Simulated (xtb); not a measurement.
**Run report: SiH$_{3}$O$_{3}$F, frequency calculation (part 1 of 2)**

SiH$_{3}$O$_{3}$F, SMILES O[Si](O)(O)F, computed with GFN2-xTB (xtb 6.7.1 later snapshot).

The geometry was optimised with GFN2-xTB.

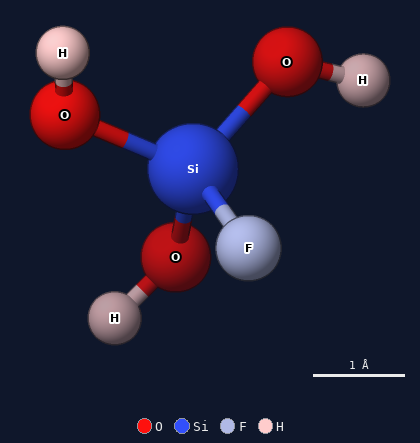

Figure 1. The input geometry (ball-and-stick view, seen at a tilt). Bond lengths as drawn: F–Si 1.62 Å, H–O 0.95 Å and O–Si 1.61 Å.

The input (struc.xyz)
```
8
FH3O3Si
O      0.036032     1.530863    -0.341659
Si     0.060689    -0.060028    -0.108356
O      0.986460    -0.441714     1.149915
O     -1.428917    -0.636209     0.078859
F      0.699180    -0.746809    -1.423525
H     -0.563517     1.907181    -0.979234
H      1.858980    -0.067145     1.227302
H     -1.556908    -1.543139     0.340897
```

Run on 1 thread of Arm Neoverse V2, 24 GiB of memory available, shared host.

Launched with:
```bash
xtb --uhf 0 --ptb --hess --raman -- struc.xyz > xtb.out
```

Output
```
* xtb version 6.7.1
   ID    Z sym.   atoms
    1    8 O      1, 3, 4
    2   14 Si     2
    3    9 F      5
    4    1 H      6-8

           -------------------------------------------------
          |                Calculation Setup                |
           -------------------------------------------------

          program call               : xtb --uhf 0 --ptb --hess --raman -- struc.xyz
          coordinate file            : struc.xyz
          omp threads                :                     1

           -------------------------------------------------
          |                 G F N 2 - x T B                 |
           -------------------------------------------------

      * Hamiltonian:
        H0-scaling (s, p, d)           1.850000    2.230000    2.230000
        zeta-weighting                 0.500000
      * Dispersion:
        s8                             2.700000
        a1                             0.520000
        a2                             5.000000
        s9                             5.000000
      * Repulsion:
        kExp                           1.500000    1.000000
        rExp                           1.000000
      * Coulomb:
        alpha                          2.000000
        third order                    shell-resolved
        anisotropic                    true
        a3                             3.000000
        a5                             4.000000
        cn-shift                       1.200000
        cn-exp                         4.000000
        max-rad                        5.000000

          ...................................................
          :                      SETUP                      :
          :.................................................:
          :  # basis functions                  29          :
          :  # atomic orbitals                  28          :
          :  # shells                           14          :
          :  # electrons                        32          :
          :  max. iterations                   250          :
          :  Hamiltonian                  GFN2-xTB          :
          :  restarted?                      false          :
          :  GBSA solvation                  false          :
          :  PC potential                    false          :
          :  electronic temp.          300.0000000     K    :
          :  accuracy                    1.0000000          :
          :  -> integral cutoff          0.2500000E+02      :
          :  -> integral neglect         0.1000000E-07      :
          :  -> SCF convergence          0.1000000E-05 Eh   :
          :  -> wf. convergence          0.1000000E-03 e    :
          :  Broyden damping             0.4000000          :
          :  net charge                          0          :
          :  unpaired electrons                  0          :
          ...................................................

 iter      E             dE          RMSdq      gap      omega  full diag
   1    -20.4752212 -0.204752E+02  0.692E+00   12.08       0.0  T
   2    -20.5056234 -0.304023E-01  0.378E+00   11.19       1.0  T
   3    -20.5086366 -0.301315E-02  0.936E-01   11.17       1.0  T
   4    -20.5095328 -0.896184E-03  0.466E-01   10.93       1.0  T
   5    -20.5091702  0.362545E-03  0.340E-01   11.20       1.0  T
   6    -20.5098757 -0.705452E-03  0.167E-01   11.13       1.0  T
   7    -20.5100762 -0.200542E-03  0.128E-02   11.06       2.8  T
   8    -20.5100757  0.471862E-06  0.843E-03   11.06       4.2  T
   9    -20.5100762 -0.464759E-06  0.295E-03   11.06      12.0  T
  10    -20.5100763 -0.607046E-07  0.553E-04   11.06      63.9  T
  11    -20.5100763 -0.232902E-08  0.101E-04   11.06     348.5  T

   *** convergence criteria satisfied after 11 iterations ***

         #    Occupation            Energy/Eh            Energy/eV
      -------------------------------------------------------------
         1        2.0000           -0.8605289             -23.4162
       ...           ...                  ...                  ...
        10        2.0000           -0.5099930             -13.8776
        11        2.0000           -0.5047677             -13.7354
        12        2.0000           -0.4854632             -13.2101
        13        2.0000           -0.4854575             -13.2100
        14        2.0000           -0.4774587             -12.9923
        15        2.0000           -0.4745183             -12.9123
        16        2.0000           -0.4745088             -12.9120 (HOMO)
        17                         -0.0680483              -1.8517 (LUMO)
        18                         -0.0680229              -1.8510
        19                         -0.0656419              -1.7862
        20                          0.0571270               1.5545
        21                          0.1023654               2.7855
       ...                                ...                  ...
        28                          0.9541720              25.9643
      -------------------------------------------------------------
                  HL-Gap            0.4064605 Eh           11.0604 eV
             Fermi-level           -0.2712786 Eh           -7.3819 eV

 SCC (total)                   0 d,  0 h,  0 min,  0.003 sec
 SCC setup                      ...        0 min,  0.000 sec (  1.720%)
 Dispersion                     ...        0 min,  0.000 sec (  0.707%)
 classical contributions        ...        0 min,  0.000 sec (  0.150%)
 integral evaluation            ...        0 min,  0.000 sec ( 14.335%)
 iterations                     ...        0 min,  0.002 sec ( 55.819%)
 molecular gradient             ...        0 min,  0.001 sec ( 24.965%)
 printout                       ...        0 min,  0.000 sec (  2.034%)

         :::::::::::::::::::::::::::::::::::::::::::::::::::::
         ::                     SUMMARY                     ::
         :::::::::::::::::::::::::::::::::::::::::::::::::::::
         :: total energy             -20.398667444196 Eh    ::
         :: gradient norm              0.000034554300 Eh/a0 ::
         :: HOMO-LUMO gap             11.060352794255 eV    ::
         ::.................................................::
         :: SCC energy               -20.510074174983 Eh    ::
         :: -> isotropic ES            0.101044777524 Eh    ::
         :: -> anisotropic ES         -0.003208735457 Eh    ::
         :: -> anisotropic XC         -0.002746163223 Eh    ::
         :: -> dispersion             -0.003883958587 Eh    ::
         :: repulsion energy           0.111406730787 Eh    ::
         :: add. restraining           0.000000000000 Eh    ::
         :: total charge              -0.000000000000 e     ::
         :::::::::::::::::::::::::::::::::::::::::::::::::::::

           -------------------------------------------------
          |                Numerical Hessian                |
           -------------------------------------------------
step length          :   0.00500
SCC accuracy         :   0.30000
Hessian scale factor :   1.00000
frozen atoms in %    :   0.00000    0
RMS gradient         :   0.00003
estimated CPU  time      0.00 min
Hessian matrix computed using GFN2-xTB.

           -------------------------------------------------
          |                      P T B                      |
           -------------------------------------------------

                              @@@ @

Calculating vibrational intensities using PTB ...
estimated CPU  time      0.02 min
... done.

writing file <hessian>, containing the non-mass-weighted Hessian matrix in atomic units (Eₕ/Bohr²).

 projected vibrational frequencies (cm⁻¹)
eigval :       -0.00    -0.00     0.00     0.00     0.00     0.00
eigval :      191.33   191.45   262.52   276.82   276.88   306.73
eigval :      306.76   316.15   754.50   828.41   840.04   840.08
eigval :      895.93  1008.50  1008.52  3690.49  3690.59  3692.56
           -------------------------------------------------
          |                Property Printout                |
           -------------------------------------------------

    * Orbital Energies and Occupations

         #    Occupation            Energy/Eh            Energy/eV
      -------------------------------------------------------------
         1        2.0000           -0.8605291             -23.4162
       ...           ...                  ...                  ...
         4        2.0000           -0.6894404             -18.7606
         5        2.0000           -0.6367558             -17.3270
         6        2.0000           -0.5812134             -15.8156
         7        2.0000           -0.5812066             -15.8154
         8        2.0000           -0.5415945             -14.7375
         9        2.0000           -0.5099995             -13.8778
        10        2.0000           -0.5099931             -13.8776
        11        2.0000           -0.5047676             -13.7354
        12        2.0000           -0.4854631             -13.2101
        13        2.0000           -0.4854574             -13.2100
        14        2.0000           -0.4774585             -12.9923
        15        2.0000           -0.4745181             -12.9123
        16        2.0000           -0.4745086             -12.9120 (HOMO)
        17                         -0.0680496              -1.8517 (LUMO)
        18                         -0.0680241              -1.8510
        19                         -0.0656431              -1.7862
        20                          0.0571271               1.5545
        21                          0.1023651               2.7855
        22                          0.1023892               2.7862
        23                          0.2232364               6.0746
        24                          0.2232462               6.0748
        25                          0.4709727              12.8158
        26                          0.8313152              22.6212
        27                          0.8313533              22.6223
        28                          0.9541711              25.9643
      -------------------------------------------------------------
                  HL-Gap            0.4064590 Eh           11.0603 eV
             Fermi-level           -0.2712791 Eh           -7.3819 eV

     #   Z          covCN         q      C6AA      α(0)
     1   8          1.576    -0.458    22.049     6.336
     2  14          3.033     0.702   157.201    27.264
Refinement of some symmetry elements was terminated before convergence was reached.
Some symmetry elements may remain unidentified.
Molecule has the following symmetry elements: (C3)
It seems to be the C3 point group
     3   8          1.576    -0.458    22.049     6.336
     4   8          1.576    -0.458    22.049     6.336
     5   9          0.705    -0.298    12.309     4.143
     6   1          0.812     0.323     0.655     1.271
     7   1          0.812     0.323     0.655     1.271
     8   1          0.812     0.323     0.655     1.271

 Mol. C6AA /au·bohr⁶  :       1008.836402
 Mol. C8AA /au·bohr⁸  :      35132.506587
 Mol. α(0) /au        :         54.227530

Wiberg/Mayer (AO) data.
largest (>0.10) Wiberg bond orders for each atom

 ---------------------------------------------------------------------------
     #   Z sym  total        # sym  WBO       # sym  WBO       # sym  WBO
```
